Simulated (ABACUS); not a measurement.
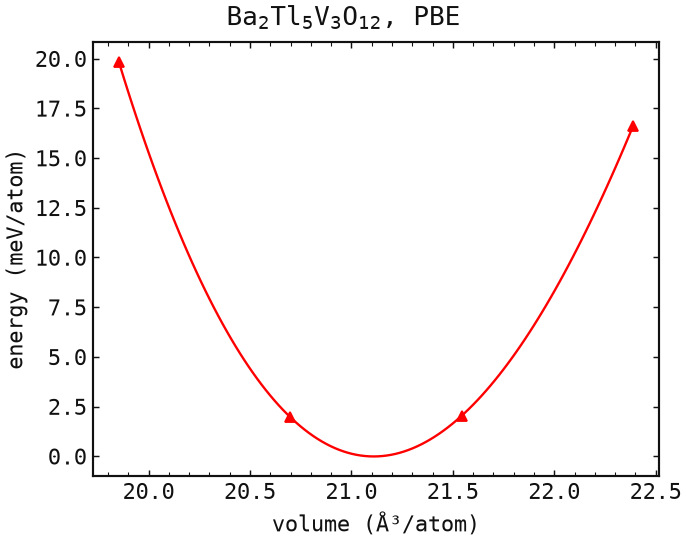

The plot gives the computed energy against volume for Ba₂Tl₅V₃O₁₂, space group P1 (No. 1) (cell built by us, not taken from a database).

Starting cell:
```xyz
22
Lattice="6.0437 0.0955 -0.4538 -2.5759 5.5423 0.0296 -1.2131 -2.0613 13.9220" Properties=species:S:1:pos:R:3 pbc="T T T"
Ba    4.7194   -0.8046    6.1878
Ba    0.3670    2.6389   12.1406
V     0.1608   -1.4176   13.5896
V    -1.1465    2.4057    4.6852
V     2.0769    0.3875    8.9985
Tl    1.7105    0.8620    5.1314
Tl   -0.5988   -1.1205   10.3877
Tl    2.1528    4.6633    2.1426
Tl   -0.6442    2.4806    8.2526
Tl    4.6157    2.5798    0.2326
O    -0.0497    0.2256    0.5967
O    -2.3278    3.0065   12.3078
O    -0.0689    0.1648   12.9199
O     2.8986    0.5177    0.4422
O     0.3476    2.9705    5.4039
O     3.5997    2.7997    5.3243
O    -0.9723    0.6618    4.5376
O    -1.4442    3.1282    3.1877
O     3.5874    0.6520    8.2032
O     1.4718    1.7922    9.8063
O     2.2468   -0.9305   10.1084
O     0.9035   -0.0177    7.7635
```

How it was computed, with ABACUS 3.10.1: DFT in plane waves or numerical atomic orbitals with pseudopotentials, collinear spins; energies at scaled volumes of the given cell, shape and fractions fixed, counted from the fit's minimum, third-order Birch-Murnaghan fit. Level: PBE, collinear spin.

- k mesh: 3×3×1
- occupations: Fermi–Dirac
- smearing width: 0.05 eV
- potentials: SPMS ONCV 1.0 PBE
- wave cutoff: 1143 eV
- density cutoff: 4572 eV
- program settings: basis pw

From this curve and the settings, what does the calculation give for the pressure at the same points?

The pressure falls from 5.32 GPa at volume 19.85 Å³/atom to −3.97 GPa at 22.39 Å³/atom, and changes sign near 21.13 Å³/atom.

```csv
volume (Å³/atom),pressure (GPa)
19.85,5.32
20.70,1.55
21.54,-1.50
22.39,-3.97
```

Limits of the calculation: coarse k mesh; spin-orbit coupling left out, heavy elements; shape and atomic fractions are frozen while scaling, which makes layered, chain and framework solids too stiff.

Run times: 5 timed runs behind this (PBE equation of state; inputs of 22 atoms) needed 5.9 to 24 min of wall time each (median 6.1 min), on 8 MPI ranks of AMD EPYC 7B13 (Zen 3). Launch command: `OMP_NUM_THREADS=1 mpirun -np 8 abacus > log`. The hosts were shared with other jobs.
